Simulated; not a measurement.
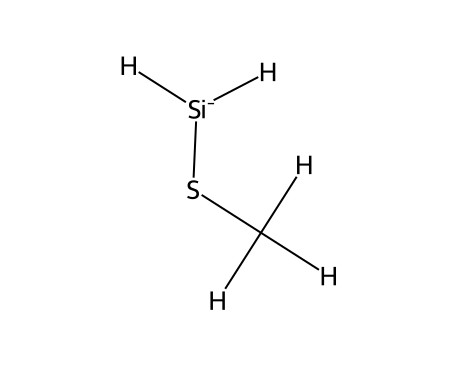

Source: calculation with the program.

2D structure. Charge −1, singlet.

Write the SMILES.

CS[SiH2-]

Give the formula, hydrogens included.

CH5SSi, charge -1.

The PBE0-D4/def2-TZVPD relaxation behind this (8 atoms in its input) took 73 s on 2 threads of Intel Xeon Platinum 8488C. The host was shared with other jobs. The program was a development build.
